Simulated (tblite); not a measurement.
Run report: C$_{2}$H$_{11}$AsS$_{2}$Si$_{2}$, frequency calculation

System: C$_{2}$H$_{11}$AsS$_{2}$Si$_{2}$.
Method: GFN2-xTB harmonic vibrations, gas phase (tblite 0.8.0).

It belongs to a series of runs on one base structure; here: H on Si replaced by SCH3.

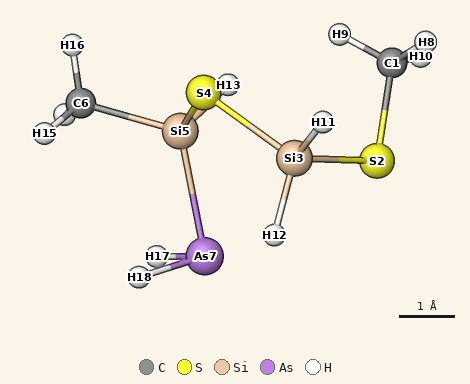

Fig. 1: The structure as given in the input (ball-and-stick view, seen at a tilt; atoms are numbered from 1 in the order of the input). Bond lengths as drawn: As–H 1.50 Å, As–Si 2.34 Å, C–H 1.08 to 1.09 Å, C–S 1.82 Å, C–Si 1.90 Å, H–Si 1.45 to 1.47 Å and S–Si 2.13 to 2.20 Å.

## Input file
```
{"job": {"kind": "ir", "xc": "GFN2-xTB", "basis": "xTB"}, "charge": 0, "multiplicity": 1}
C      2.977725    -0.649255    -0.741956
S      1.855228    -1.936271    -0.109089
Si     1.171031    -0.990538     1.695629
S      0.360196     0.933118     1.282200
Si    -0.973025     0.565337    -0.430485
C     -2.185340     2.029350    -0.365906
As    -1.969254    -1.553287    -0.384547
H      3.907888    -0.679050    -0.182591
H      2.510153     0.326785    -0.647843
H      3.164320    -0.876453    -1.786059
H      2.292186    -0.729372     2.578507
H      0.160942    -1.911865     2.191492
H     -0.080710     0.727636    -1.592510
H     -2.839007     2.008094    -1.233326
H     -2.808375     1.979176     0.524024
H     -1.668360     2.983794    -0.352572
H     -3.020877    -1.072567    -1.345193
H     -2.863479    -1.148315     0.755273
```

The first line tells a small driver script what to run in tblite; the rest is the geometry in Å.

Run on 1 CPU thread, shared host.

Command:
```bash
OMP_NUM_THREADS=1 python <driver script> task.json out
```

## The program's output
```
mode    cm-1     km/mol
  1      19.2      0.14
  2      43.2      2.55
  3      60.8      2.43
  4      67.2      1.05
  5      77.0      3.38
  6     100.0      5.78
  7     106.3      0.84
  8     115.9      0.60
  9     130.1      2.74
 10     148.5      1.86
 11     171.3      8.57
 12     220.8      3.34
 13     319.9     17.89
 14     437.2     21.39
 15     460.5     90.07
 16     478.1    132.97
 17     539.9     45.01
 18     572.5    122.95
 19     584.0      9.97
 20     629.6     87.18
 21     656.5     15.94
 22     677.9    211.87
 23     696.4    207.72
 24     721.3     90.70
 25     735.5    129.08
 26     748.5     75.70
 27     816.0    162.65
 28     824.3     81.65
 29     951.6      1.29
 30     961.9      1.12
 31    1003.6    168.14
 32    1324.7      0.50
 33    1357.8     15.93
 34    1450.1      1.55
 35    1458.1      3.86
 36    1466.2      0.44
 37    1467.3      3.03
 38    1898.0    610.58
 39    1907.9    604.31
 40    2147.7    260.25
 41    2316.3    199.60
 42    2359.7    196.48
 43    3021.5      9.95
 44    3021.8     13.17
 45    3032.6      3.72
 46    3033.2     19.95
 47    3044.9     13.50
 48    3059.0      1.33
```

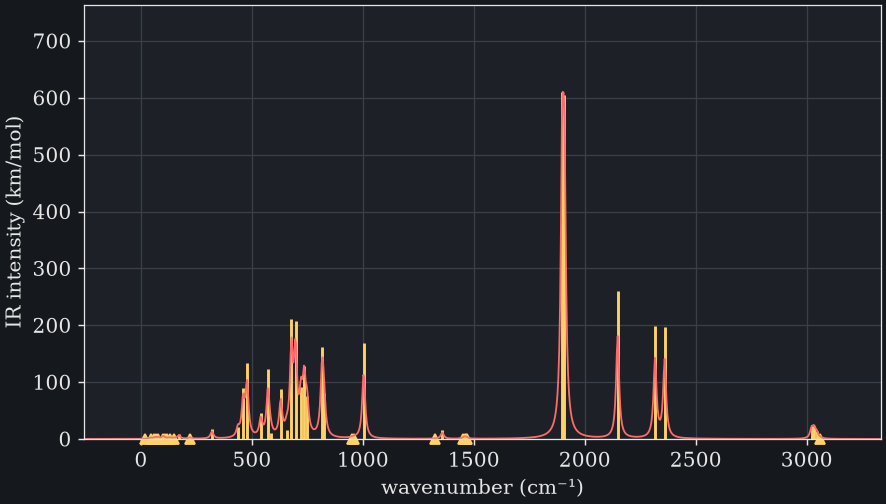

Fig. 2: Harmonic infrared spectrum, unscaled: sticks (degenerate modes added up, dark ones marked on the axis) with a Lorentzian envelope of 16 cm⁻¹ full width, scaled to the tallest stick. 48 modes from 19 to 3059 cm⁻¹, none imaginary. The strongest line is at 1898 cm⁻¹ (611 km/mol).

## Summary

| quantity | value |
| --- | --- |
| outcome | converged |
| total energy | −606.3091 eV |
| zero-point energy | 73.5400 kcal/mol |
| wall time | 1.1 s |
| peak memory | 0.18 GiB |

Hardware: one thread of Arm Neoverse V1. The machine was shared with other jobs.
